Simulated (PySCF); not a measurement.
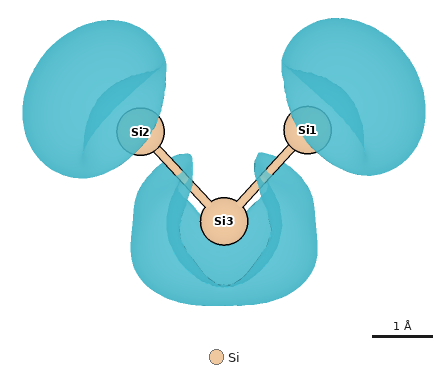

Figure 1: Si$_{3}$. Isosurface of the ELF at 0.8 (cyan), seen at a tilt. Core shells and regions of very low density are left out.

Geometry: PBE0-D3(BJ)/def2-SVP.

Theory: PySCF 2.14.0, PBE0/pcSseg-1, SCF density, gas phase, non-relativistic.

Input file:

```
{"job": {"kind": "nmr", "xc": "PBE0", "basis": "pcSseg-1"}, "charge": 0, "multiplicity": 1}
Si     1.421699    -0.498202     0.053325
Si    -0.687964     1.321099    -0.038543
Si    -0.725454    -0.857701    -0.033953
```

Command:

```sh
OMP_NUM_THREADS=1 python probes_run.py task.json out
```

### What do the ELF domains correspond to?

The surface consists of one region on Si in which the atom's valence shell and bonds are merged and two lobes on Si, pointing away from the bonds (lone pairs).

Values along some short contacts:
Si–Si (2.18 Å): the ELF peaks at about 0.85 between the atoms, as expected for a shared electron pair.

Run time: the PBE0/pcSseg-1 NMR shielding run behind this (3 atoms in its input) needed 3.4 s (wall time) on one thread of Arm Neoverse V1, with a peak memory of 0.32 GiB. The host was shared with other jobs, which can slow a run.
